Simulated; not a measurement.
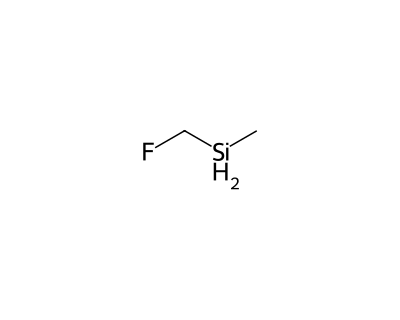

Structural formula above. The computed structure is the end point of a PBE0-D4/def2-TZVP optimisation.

What does the molecule look like in three dimensions?

It has 11 atoms: 2 carbon, 7 hydrogen, 1 fluorine and 1 silicon (C₂H₇FSi). Its SMILES string is `C[SiH2]CF`. It has no ring. Among its groups: C–F bond, Si–H bond. This geometry has C1 symmetry. Coordination: 2 C tetrahedral; 1 Si tetrahedral.

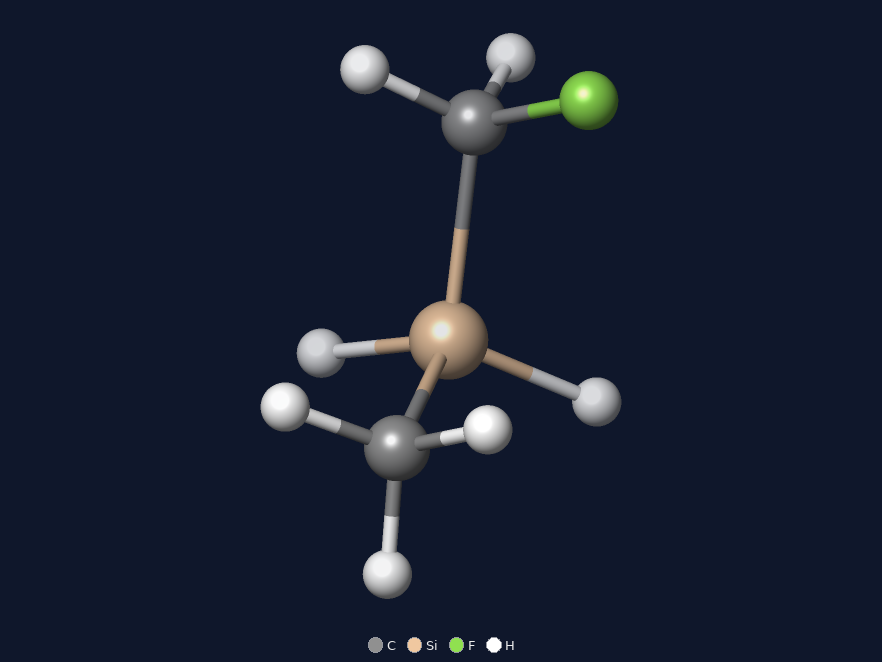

Cost: the PBE0-D4/def2-TZVP relaxation behind this (11 atoms in its input) needed 26 s on 2 threads of Arm Neoverse V1. The host was shared, and the program was a development build.
